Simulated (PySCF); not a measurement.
C3H8N2Si

Input

```
{"job": {"kind": "nmr", "xc": "PBE0", "basis": "pcSseg-1"}, "charge": 0, "multiplicity": 1}
C     -2.935651    -0.236266    -0.206382
C     -1.666007     0.093845     0.002946
C     -0.773464    -0.703988     0.828293
N      0.432818    -0.468779     1.088212
Si     1.601138     0.733537     0.688163
N      3.039028    -0.018267     0.097005
H     -3.591768     0.360036    -0.817722
H     -3.365000    -1.123193     0.232156
H     -1.233595     0.982761    -0.434706
H     -1.221870    -1.602605     1.263295
H      1.909648     1.334881     1.981612
H      1.276687     1.720290    -0.348493
H      3.021651    -0.410024    -0.831292
H      3.505707    -0.662699     0.714771
```

Launched as:

```sh
OMP_NUM_THREADS=1 python probes_run.py task.json out
```

Geometry: GFN2-xTB.

These are results of PBE0/pcSseg-1, SCF density, gas phase, non-relativistic (PySCF 2.14.0), not measurements.

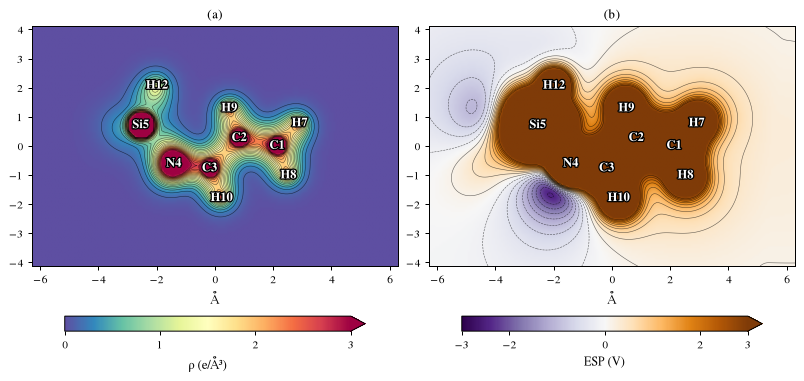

Figure 1. (a) total electron density; (b) molecular electrostatic potential on the plane of atoms C2, C3 and N4.

What does the map show?

- Atoms in the plane: C, N, Si and H.
- C–N (1.26 Å): ρ at the midpoint is about 2.8 e/Å³.
- C–C (1.33 Å): the density is about 2.3 e/Å³ at the midpoint.
- Si–N (1.72 Å): the density is about 1.1 e/Å³ at the midpoint.
- C–C (1.45 Å): the density is about 1.9 e/Å³ at the midpoint.
- C–H (1.08 Å): ρ is about 2 e/Å³ halfway.
- In this plane, outside the dense part of the molecule, the potential is most negative (−2.5 V) near N4.

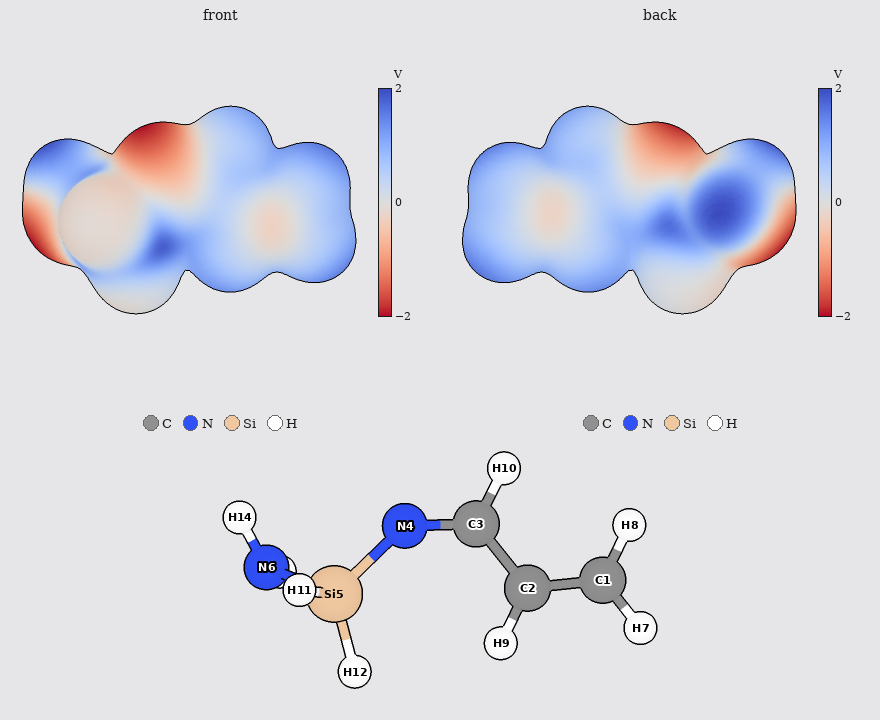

Figure 2. The electrostatic potential painted on the density surface at 0.004 e/bohr³, seen from the front and from behind; the colour scale runs from red (negative) to blue (positive). The bare structure is drawn below in the same view.

Where is the surface potential most negative and most positive?

The most negative region (about −1.9 V) lies over N4 and N6, the most positive (about +1.9 V) over H13.

Timing: the PBE0/pcSseg-1 NMR shielding run behind this (14 atoms in its input) needed 38 s of wall time on one thread of Arm Neoverse N1, with a peak memory of 0.7 GiB. The host was shared with other jobs.
